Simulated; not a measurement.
**C₂H₅FGe (SMILES C[CH2][Ge][F]): density, localisation and related maps**

Input file:

```
crystal:
  periodic: [false, false, false]
  atoms:
    - {symbol: C, position_ang: [0.703979, -1.072003, -0.196353]}
    - {symbol: C, position_ang: [0.038090, 0.048102, -0.981419]}
    - {symbol: F, position_ang: [2.737835, 0.774349, -1.283710]}
    - {symbol: Ge, position_ang: [1.184779, 1.568558, -1.570970]}
    - {symbol: H, position_ang: [1.581807, -1.464436, -0.729580]}
    - {symbol: H, position_ang: [0.013961, -1.910431, -0.008478]}
    - {symbol: H, position_ang: [1.063456, -0.717841, 0.782157]}
    - {symbol: H, position_ang: [-0.827875, 0.481042, -0.445794]}
    - {symbol: H, position_ang: [-0.390998, -0.328776, -1.934238]}
basis:
  gaussian: {orbitals: def2-TZVPD}
hamiltonian: {xc: {name: PBE0}}
output: {forces: true, orbitals: {seedname: orbitals}}
```

Run with:

```sh
dft run input.yaml --threads 2 --pin off --max-ram 4350MiB --events-out events.jsonl --progress --plain --runs-dir runs
```

Geometry: PBE0-D3(BJ)/def2-SVP.

Computed with an electronic-structure code, isolated molecule in a Gaussian basis; Kohn-Sham density functional theory, functional PBE0.

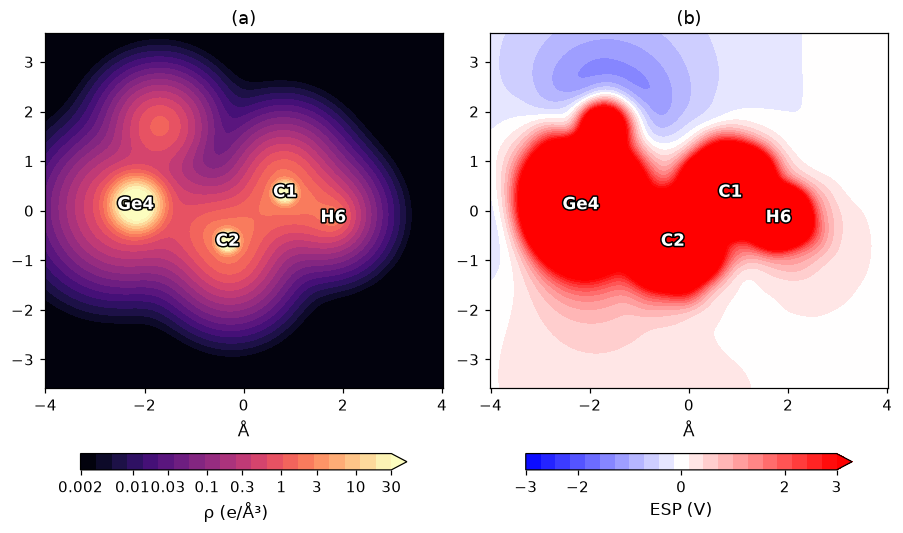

Figure 1. (a) electron density; (b) molecular electrostatic potential on the plane of atoms C2, C1 and H6.

> Interpret the plot.

The plane passes through C, Ge and H nuclei. C–C (1.52 Å): ρ is about 1.6 e/Å³ halfway. C–Ge (1.99 Å): the density is about 0.85 e/Å³ at the midpoint. C–H (1.10 Å): ρ is about 1.9 e/Å³ halfway. In this plane, outside the dense part of the molecule, the potential is most negative (−1.4 V) near F3, which lies off the plane.

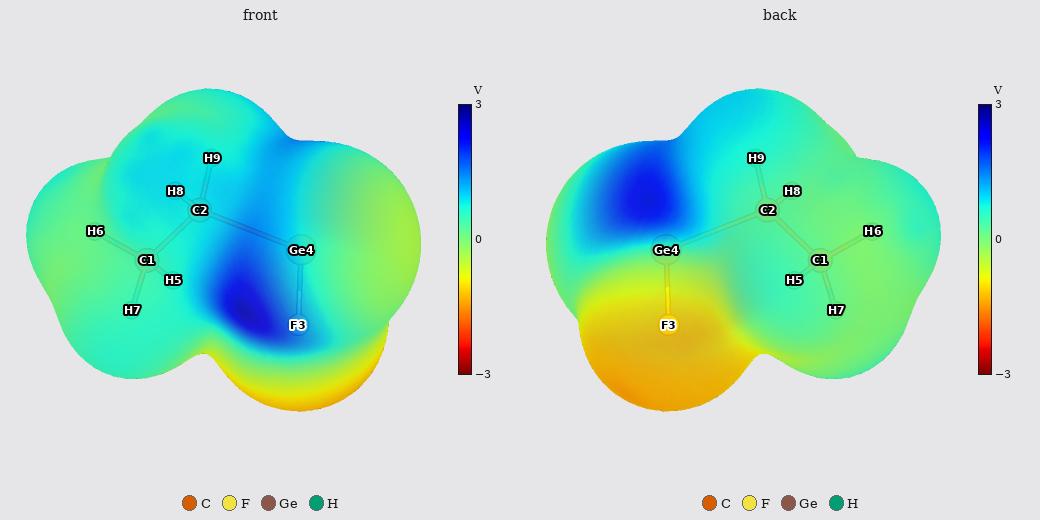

Figure 2. The molecular electrostatic potential painted on the density surface at 0.002 e/bohr³, seen from the front and from behind; the colour scale runs from red (negative) to blue (positive).

> Which sites attract a positive test charge, and which a negative one?

A positive charge is drawn to the negative regions and a negative charge to the positive ones. The most negative region (about −1.4 V) lies over F3, the most positive (about +2.4 V) over Ge4.

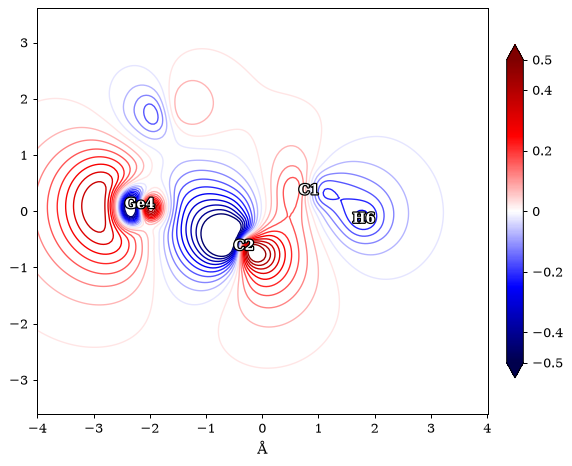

Figure 3. The HOMO on the plane of atoms C1, C2 and Ge4 (values in Å⁻³ᐟ²; the overall sign is arbitrary).

> What is the character of this orbital?

Its weight (Hirshfeld) is mainly on Ge4 (about 55 %), C2 (about 25 %) and F3 (about 5 %). Its energy is −6.67 eV.

Timing: the run behind this (9 atoms in its input) took 12 s of wall time on 2 threads of Intel Xeon at 2.5 GHz (Skylake/Cascade Lake). The host was shared, so the time is rough. The program was a development build.
